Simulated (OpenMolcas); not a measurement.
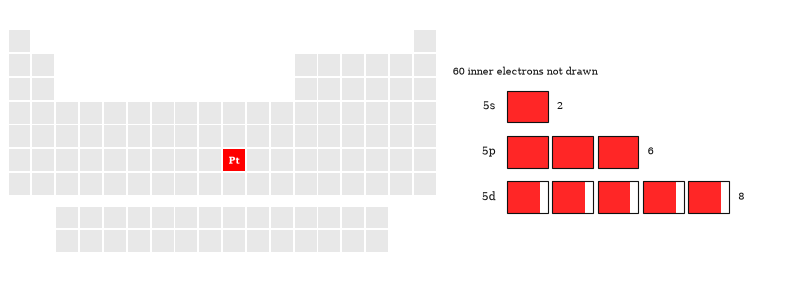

*Left, the place of platinum in the periodic table; right, the outer shells of the leading configuration of the lowest level: a box for each of the 2l + 1 orbitals, shaded by the share of the shell that is filled, with the electron count at the right.*

Multiconfigurational calculation, with input and output: Pt²⁺ complex

System: Pt²⁺ with 6 ligands (Br and NH3; tetragonal octahedron, 2.71 Å), neutralised by 6 outer point charges of +0.33 e, whose field is part of the energies.
Method: state-averaged CASSCF, active space 8 electrons in the shell 5d, basis ANO-RCC-VTZP on the metal and ANO-RCC-VDZP on the ligands, DKH2 scalar Hamiltonian, spin-orbit coupling by RASSI with atomic mean-field integrals (OpenMolcas).

Output (extracts):
```
--- SEWARD ---
Basis set label: PT.ANO-RCC...8S7P5D3F1G.

      Electronic valence basis set:
      ------------------
      Associated Effective Charge  78.000000 au
      Associated Actual Charge     78.000000 au
      Nuclear Model: Point charge

      Shell  nPrim  nBasis  Cartesian Spherical Contaminant
         s      24       8        X
         p      21       7        X
         d      15       5                 X
         f      11       3                 X
         g       4       1                 X
                  Relativistic Douglas-Kroll-Hess integrals:
                    - DKH order of Hamiltonian: 2
                    - DKH order of Properties : 0
                  Atomic mean-field integrals
--- RASSCF ---
Wave function specifications:
      -----------------------------

      Number of closed shell electrons         232
      Number of electrons in active shells       8
      Max number of holes in RAS1 space          0
      Max nr of electrons in RAS3 space          0
      Number of inactive orbitals              116
      Number of active orbitals                  5
      Number of secondary orbitals             129
      Spin quantum number                      1.0
      State symmetry                             1
Orbital specifications:
      -----------------------

      Symmetry species                           1   2
                                                ag  au
      Frozen orbitals                            0   0
      Inactive orbitals                         56  60
      Active orbitals                            5   0
      RAS1 orbitals                              0   0
      RAS2 orbitals                              5   0
      RAS3 orbitals                              0   0
      Secondary orbitals                        64  65
      Deleted orbitals                           0   0
      Number of basis functions                125 125
      Number of CSFs                            10
      Number of root(s) required                10
      Iter CI   SX   CI       RASSCF       Energy    max ROT     max BLB   max BLB  Level Ln srch  Step   QN
          iter iter root      energy       change     param      element    value   shift minimum  type update
 Nr of preliminary CI iterations:   1
      Total energies have been shifted. Add               -28000.00 au
        1   1   14    0  -926.17211532    0.00E+00  -8.04E-02   59  74 1  1.45E-01*  1.15   0.00    SX    NO
        2   1   14    0  -926.26103937   -8.89E-02* -6.04E-02   50  87 1  6.43E-02*  1.06   0.00    SX    NO
        3   1   13    0  -926.28502666   -2.40E-02*  4.35E-02   50  77 1 -3.26E-02*  1.04   0.00    SX    NO
        4   1   13    0  -926.29355426   -8.53E-03*  3.02E-02   59  71 1  2.28E-02*  1.03   0.00    SX    NO
        5   1   13    0  -926.29727129   -3.72E-03*  3.93E-02   59  71 1  1.85E-02*  1.02   2.50    LS   YES
        6   1   13    0  -926.29987059   -2.60E-03*  3.37E-02   59  71 1  1.31E-02*  1.02   1.53    QN   YES
        7   1   12    0  -926.30095073   -1.08E-03* -1.19E-02   59  71 1  8.48E-03*  1.01   1.12    QN   YES
        8   1   11    0  -926.30122163   -2.71E-04* -6.91E-03   59  71 1  5.48E-03*  1.01   1.72    QN   YES
        9   1   11    0  -926.30136434   -1.43E-04*  2.82E-03   59  71 1  2.68E-03*  1.01   1.32    QN   YES
       10   1   10    0  -926.30139584   -3.15E-05*  2.17E-03   59  71 1  1.52E-03*  1.01   1.59    QN   YES
       11   1   10    0  -926.30140986   -1.40E-05*  1.15E-03   50  87 1  7.08E-04*  1.01   1.44    QN   YES
       12   1    9    0  -926.30141423   -4.37E-06*  7.22E-04   50  87 1  3.26E-04*  1.01   1.47    QN   YES
       13   1    9    0  -926.30141566   -1.42E-06*  4.31E-04   59  84 1  1.90E-04*  1.01   1.43    QN   YES
       14   1    8    0  -926.30141608   -4.25E-07*  2.17E-04   59  84 1  1.01E-04*  1.01   1.45    QN   YES
       15   1    8    0  -926.30141620   -1.22E-07* -8.75E-05   50  87 1 -5.89E-05   1.01   1.42    QN   YES
       16   1    7    0  -926.30141624   -3.38E-08*  4.02E-05   59  74 1  3.20E-05   1.01   1.56    QN   YES
       17   1    6    0  -926.30141625   -1.14E-08*  2.64E-05   51  84 1 -2.11E-05   1.01   2.50    QN   YES
       18   1    6    0  -926.30141625   -4.70E-09  -1.60E-05   51  84 1 -1.36E-05   1.01   1.84    QN   YES
      Convergence after 18 iterations
       19   1    6    0  -926.30141626   -1.86E-09  -1.60E-05   59  77 1  8.21E-06   1.01   1.84    QN   YES
      Natural orbitals and occupation numbers for root  1
      sym 1:   2.000000   2.000000   1.000000   2.000000   1.000000
      Natural orbitals and occupation numbers for root  2
      sym 1:   1.000006   1.999994   1.000006   2.000000   1.999994
      Natural orbitals and occupation numbers for root  3
      sym 1:   1.984409   1.015591   1.015591   1.984409   2.000000
::    RASSCF root number  1 Total energy: -28926.39269545
::    RASSCF root number  2 Total energy: -28926.34773889
::    RASSCF root number  3 Total energy: -28926.32645297
::    RASSCF root number  4 Total energy: -28926.32644994
::    RASSCF root number  5 Total energy: -28926.29822504
::    RASSCF root number  6 Total energy: -28926.29821671
::    RASSCF root number  7 Total energy: -28926.29027109
::    RASSCF root number  8 Total energy: -28926.24722854
::    RASSCF root number  9 Total energy: -28926.24722591
::    RASSCF root number 10 Total energy: -28926.23965801
--- RASSCF ---
Wave function specifications:
      -----------------------------

      Number of closed shell electrons         232
      Number of electrons in active shells       8
      Max number of holes in RAS1 space          0
      Max nr of electrons in RAS3 space          0
      Number of inactive orbitals              116
      Number of active orbitals                  5
      Number of secondary orbitals             129
      Spin quantum number                      0.0
      State symmetry                             1
Orbital specifications:
      -----------------------

      Symmetry species                           1   2
                                                ag  au
      Frozen orbitals                            0   0
      Inactive orbitals                         56  60
      Active orbitals                            5   0
      RAS1 orbitals                              0   0
      RAS2 orbitals                              5   0
      RAS3 orbitals                              0   0
      Secondary orbitals                        64  65
      Deleted orbitals                           0   0
      Number of basis functions                125 125
      Number of CSFs                            15
      Number of root(s) required                15
      Iter CI   SX   CI       RASSCF       Energy    max ROT     max BLB   max BLB  Level Ln srch  Step   QN
          iter iter root      energy       change     param      element    value   shift minimum  type update
 Nr of preliminary CI iterations:   1
      Total energies have been shifted. Add               -28000.00 au
        1   1   10    0  -926.25004681    0.00E+00   8.64E-03   60  75 1 -6.46E-03*  1.01   0.00    SX    NO
        2   1   11    0  -926.25051392   -4.67E-04*  6.71E-03   60  75 1 -3.78E-03*  1.01   0.00    SX    NO
        3   1   10    0  -926.25077413   -2.60E-04*  5.26E-03   60  75 1 -2.84E-03*  1.01   0.00    SX    NO
        4   1   10    0  -926.25092780   -1.54E-04*  4.30E-03   60  75 1 -1.95E-03*  1.01   0.00    SX    NO
        5   1   10    0  -926.25102101   -9.32E-05*  6.25E-03   53  57 1 -1.52E-03*  1.01   2.50    LS   YES
        6   1   10    0  -926.25111634   -9.53E-05*  8.98E-03   53  57 1 -1.01E-03*  1.01   2.50    LS   YES
        7   1   10    0  -926.25116985   -5.35E-05* -1.57E-03   47  78 2  5.51E-04*  1.01   1.05    QN   YES
        8   1    9    0  -926.25117545   -5.60E-06*  3.40E-03   60  75 1  4.73E-04*  1.01   2.18    QN   YES
        9   1    9    0  -926.25118189   -6.44E-06*  5.62E-04   47  68 2  2.14E-04*  1.01   1.18    QN   YES
       10   1    8    0  -926.25118255   -6.56E-07* -3.60E-04   47  68 2  9.65E-05   1.01   1.46    QN   YES
       11   1    8    0  -926.25118277   -2.22E-07*  1.93E-04   59  74 1 -4.93E-05   1.01   1.55    QN   YES
       12   1    7    0  -926.25118285   -8.22E-08* -1.03E-04   48  69 2 -3.28E-05   1.01   1.43    QN   YES
       13   1    7    0  -926.25118287   -2.08E-08*  3.93E-05   59  71 1  1.84E-05   1.01   1.43    QN   YES
       14   1    6    0  -926.25118288   -4.99E-09   3.27E-05   59  71 1  1.23E-05   1.01   2.50    QN   YES
      Convergence after 14 iterations
       15   1    6    0  -926.25118288   -1.71E-09   3.27E-05   59  71 1  7.71E-06   1.01   2.50    QN   YES
      Natural orbitals and occupation numbers for root  1
      sym 1:   1.971284   1.999367   0.215782   1.999366   1.814201
      Natural orbitals and occupation numbers for root  2
      sym 1:   2.000000   1.996746   1.003366   1.996744   1.003145
      Natural orbitals and occupation numbers for root  3
      sym 1:   1.974369   1.956311   1.842953   1.956310   0.270057
::    RASSCF root number  1 Total energy: -28926.36618475
::    RASSCF root number  2 Total energy: -28926.33872187
::    RASSCF root number  3 Total energy: -28926.29288542
::    RASSCF root number  4 Total energy: -28926.29178656
::    RASSCF root number  5 Total energy: -28926.28790407
::    RASSCF root number  6 Total energy: -28926.28790184
::    RASSCF root number  7 Total energy: -28926.25758597
::    RASSCF root number  8 Total energy: -28926.25756784
::    RASSCF root number  9 Total energy: -28926.25590337
::    RASSCF root number 10 Total energy: -28926.20747508
::    RASSCF root number 11 Total energy: -28926.20383204
::    RASSCF root number 12 Total energy: -28926.20382460
::    RASSCF root number 13 Total energy: -28926.19872998
::    RASSCF root number 14 Total energy: -28926.19867296
::    RASSCF root number 15 Total energy: -28926.11876687
--- RASSI ---
SPIN-FREE ENERGIES:
  (Shifted by EMIN (a.u.) =     -28926.3926954463)

 SF State       Relative EMIN(au)   Rel lowest level(eV)    D:o, cm**(-1)

     1             0.0000000000        0.0000000000              0.0000
    11             0.0265106983        0.7213928507           5818.4257
     2             0.0449565588        1.2233302850           9866.8242
    12             0.0539735755        1.4686958112          11845.8306
     3             0.0662424715        1.8025494786          14538.5420
     4             0.0662455090        1.8026321321          14539.2087
     5             0.0944704023        2.5706706054          20733.8567
     6             0.0944787348        2.5708973458          20735.6855
    13             0.0998100219        2.7159690566          21905.7678
    14             0.1009088864        2.7458706845          22146.9407
     7             0.1024243525        2.7871086164          22479.5470
    15             0.1047913803        2.8515187247          22999.0496
    16             0.1047936053        2.8515792706          22999.5379
    17             0.1351094758        3.6765161312          29653.1024
    18             0.1351276012        3.6770093478          29657.0805
    19             0.1367920766        3.7223020306          30022.3906
     8             0.1454669022        3.9583560624          31926.2947
     9             0.1454695378        3.9584277796          31926.8732
    10             0.1530374351        4.1643607577          33587.8347
    20             0.1852203676        5.0401029629          40651.1719
    21             0.1888634092        5.1392351756          41450.7271
    22             0.1888708444        5.1394374982          41452.3590
    23             0.1939654617        5.2780690976          42570.4982
    24             0.1940224892        5.2796208944          42583.0143
    25             0.2739285778        7.4539763354          60120.3736
     Dipole printing threshold changed to   1.00000000E+00
Eigenvalues of complex Hamiltonian:
   -----------------------------------
  (Shifted by EMIN (a.u.) =     -28926.3926954463)

 SO State       Relative EMIN(au)   Rel lowest level(eV)    D:o, cm**(-1)

     1            -0.0122300813        0.0000000000              0.0000
     2            -0.0122300688        0.0000003410              0.0028
     3            -0.0112124678        0.0276906738            223.3403
     4             0.0107609664        0.6256182800           5045.9517
     5             0.0228503411        0.9545869243           7699.2628
     6             0.0348751708        1.2817992097          10338.4078
     7             0.0348752588        1.2818016026          10338.4271
     8             0.0437286102        1.5227135683          12281.5132
     9             0.0560964606        1.8592599219          14995.9426
    10             0.0579500549        1.9096987921          15402.7595
    11             0.0596053373        1.9547413202          15766.0520
    12             0.0653177346        2.1101835710          17019.7783
    13             0.0653283588        2.1104726702          17022.1101
    14             0.0661537962        2.1329339667          17203.2726
    15             0.0705930759        2.2537329203          18177.5819
    16             0.0828569477        2.5874498728          20869.1906
    17             0.0906916745        2.8006436493          22588.7144
    18             0.0906975360        2.8008031503          22590.0009
    19             0.0954979348        2.9314286553          23643.5666
    20             0.0966204433        2.9619736678          23889.9288
    21             0.1031970664        3.1409327001          25333.3307
    22             0.1031976088        3.1409474578          25333.4497
    23             0.1042310085        3.1690676966          25560.2547
    24             0.1042314946        3.1690809244          25560.3614
    25             0.1094735125        3.3117234967          26710.8514
    26             0.1165165976        3.5033756068          28256.6299
    27             0.1195700357        3.5864638902          28926.7821
    28             0.1304833928        3.8834314667          31321.9871
    29             0.1304932241        3.8836989891          31324.1448
    30             0.1393052094        4.1234853250          33258.1521
    31             0.1451289958        4.2819586246          34536.3254
    32             0.1515704579        4.4572397378          35950.0629
    33             0.1521563354        4.4731822775          36078.6482
    34             0.1536612264        4.5141324477          36408.9336
    35             0.1536612416        4.5141328625          36408.9369
    36             0.1570163916        4.6054311437          37145.3072
    37             0.1585582819        4.6473881174          37483.7131
    38             0.1660758722        4.8519521694          39133.6334
    39             0.1660778849        4.8520069380          39134.0751
    40             0.1952757900        5.6465224128          45542.2746
    41             0.1990597595        5.7494894669          46372.7599
Weights of the five most important spin-orbit-free states for each spin-orbit state.

 SO State  Total energy (au)           Spin-free states, spin, and weights
 -------------------------------------------------------------------------------------------------------
    1        -0.012230       1 1.0  0.8584    2 1.0  0.0859    3 1.0  0.0285    5 1.0  0.0109   16 0.0  0.0076
    2        -0.012230       1 1.0  0.8584    2 1.0  0.0859    4 1.0  0.0285    6 1.0  0.0109   15 0.0  0.0076
    3        -0.011212       1 1.0  0.8841    4 1.0  0.0443    3 1.0  0.0443   14 0.0  0.0179    6 1.0  0.0028
    4         0.010761      11 0.0  0.7917    3 1.0  0.0940    4 1.0  0.0940   10 1.0  0.0099    5 1.0  0.0036
    5         0.022850       2 1.0  0.5957   12 0.0  0.2539    3 1.0  0.0614    4 1.0  0.0614    9 1.0  0.0131
    6         0.034875       2 1.0  0.6228    3 1.0  0.2339   16 0.0  0.0489    1 1.0  0.0262    5 1.0  0.0246
    7         0.034875       2 1.0  0.6228    4 1.0  0.2339   15 0.0  0.0488    1 1.0  0.0262    6 1.0  0.0246
    8         0.043729      12 0.0  0.4884    4 1.0  0.1190    3 1.0  0.1190    5 1.0  0.0999    6 1.0  0.0998
    9         0.056096       3 1.0  0.3793    4 1.0  0.3791   14 0.0  0.1207    1 1.0  0.0445   23 0.0  0.0230
   10         0.057950       6 1.0  0.2144    5 1.0  0.2144    3 1.0  0.1793    4 1.0  0.1792    7 1.0  0.1190
   11         0.059605       4 1.0  0.2331    3 1.0  0.2330    5 1.0  0.2304    6 1.0  0.2304   19 0.0  0.0436
   12         0.065318       3 1.0  0.5227    2 1.0  0.1669    7 1.0  0.1291    1 1.0  0.0715   18 0.0  0.0410
```

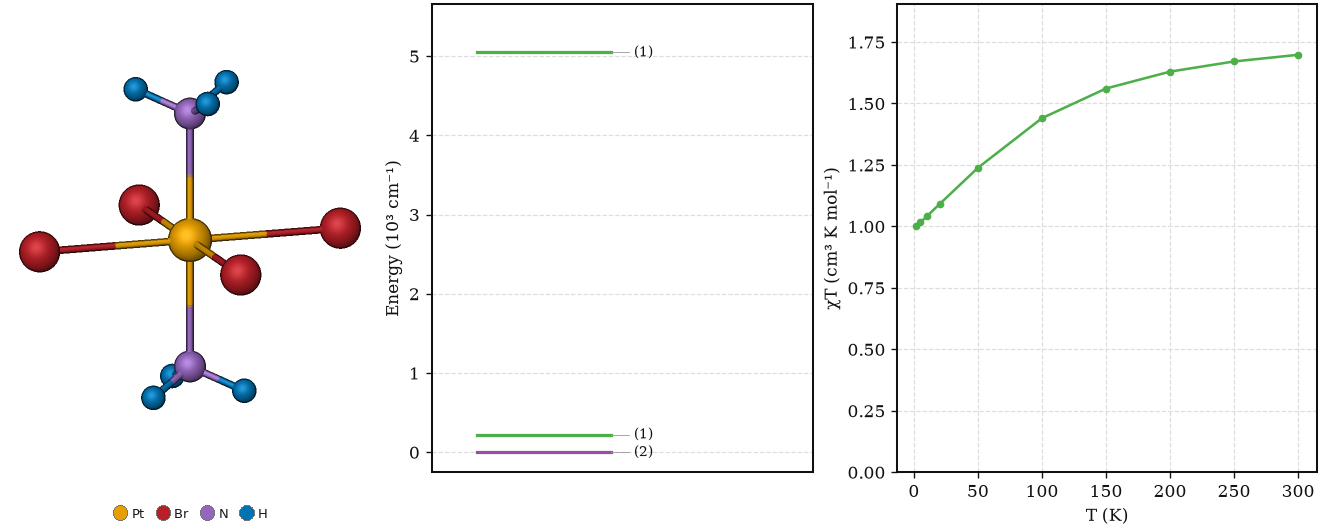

*Pt²⁺ (5d⁸) with 6 ligands, Br⁻ with axial NH₃, at 2.71 Å (arrangement: tetragonal octahedron, Ci), axial distortion 0.819, neutralised by outer point charges of +0.33 e, and its levels and susceptibility. Labels give the representation in O, Td, D4 or D3 as the site allows (double group for half-integer spin) where it could be assigned and, in brackets, the degeneracy; spin-free states, where drawn, share the zero of the spin-orbit levels. Powder susceptibility by Van Vleck's formula.*

The ground level is doubly degenerate, 99 % from states of spin multiplicity 3. Its principal g values are 0.00, 0.00 and 5.63, easy-axis. The next level lies at 223 cm⁻¹. χT is 1.00 cm³ K mol⁻¹ at 2 K and 1.70 at 300 K, an effective moment of 3.69 μB. The active orbitals hold 79 to 95 % metal character (Löwdin), and the Mulliken charge of the metal is +0.96.

Input file:
```
&GATEWAY
Coord
13

Pt 0.0 0.0 0.0
Br 2.710000 0.000000 0.000000
Br 0.000000 2.710000 0.000000
Br -2.710000 0.000000 0.000000
Br 0.000000 -2.710000 0.000000
N 0.000000 0.000000 2.219490
H 0.945728 0.000000 2.601589
H -0.472864 0.819024 2.601589
H -0.472864 -0.819024 2.601589
N 0.000000 0.000000 -2.219490
H -0.945728 0.000000 -2.601589
H 0.472864 -0.819024 -2.601589
H 0.472864 0.819024 -2.601589
Basis=Pt.ANO-RCC-VTZP,Br.ANO-RCC-VDZP,H.ANO-RCC-VDZP,N.ANO-RCC-VDZP
Group=XYZ
NoMove
AngMom=0.0 0.0 0.0
AMFI
RICD
XField
3 Angstrom 0
5.110000 0.000000 0.000000 0.333333
0.000000 5.110000 0.000000 0.333333
0.000000 0.000000 5.619490 0.333333
&SEWARD
&RASSCF
FileOrb=start.orb
Symmetry=1
Spin=3
nActEl=8 0 0
Inactive=56 60
Ras2=5 0
CIRoot=10 10 1
SDav=10
CIMx=300
Iter=150 100
PrWF=0.3
OrbListing=Nothing
MaxOrb=0
LevShft=1.0
>>> COPY $Project.JobIph JOB001
&RASSCF
FileOrb=start.orb
Symmetry=1
Spin=1
nActEl=8 0 0
Inactive=56 60
Ras2=5 0
CIRoot=15 15 1
SDav=15
CIMx=300
Iter=150 100
PrWF=0.3
OrbListing=Nothing
MaxOrb=0
LevShft=1.0
>>> COPY $Project.JobIph JOB002
&RASSI
NrOfJobIphs=2 10 15
1 2 3 4 5 6 7 8 9 10
1 2 3 4 5 6 7 8 9 10 11 12 13 14 15
IphNames
JOB001
JOB002
EJob
SpinOrbit
DIPRint=1.0
SOCoupling=1000.0
Subsets=2
Property=9
'ANGMOM' 1 'ANGMOM' 2 'ANGMOM' 3 'MLTPL  1' 1 'MLTPL  1' 2 'MLTPL  1' 3
'AMFI' 1 'AMFI' 2 'AMFI' 3
SOProperty=3
'ANGMOM' 1 'ANGMOM' 2 'ANGMOM' 3
```

The file start.orb holds starting orbitals from an earlier step. A driver script formed the levels outside the program, from RASSI's spin-orbit matrix and the active-space energies, averaged over the components of each term or state.

Command:
```bash
OMP_NUM_THREADS=1 MOLCAS_MEM=2457 MOLCAS_PROJECT=a pymolcas a.inp > a.log  # once for each step of the input, in one work folder
```

Summary:

- outcome: converged
- energy of the lowest spin-free term: −28926.39270 hartree
- energy of the lowest spin-orbit level: −28926.40493 hartree
- largest spread among components of a term: 0.0 cm⁻¹
- hardware: 1 thread of Arm Neoverse V1, 24 GiB of memory available, shared host
- wall time: 2.4 min
- peak memory: 0.59 GiB

Notes:

Without dynamic correlation the splittings between terms come out too large, often by 20 to 50 %. To bear in mind: covalent bonds, ligand orbitals missing from the active space; distances are set from ionic radii, not optimised.
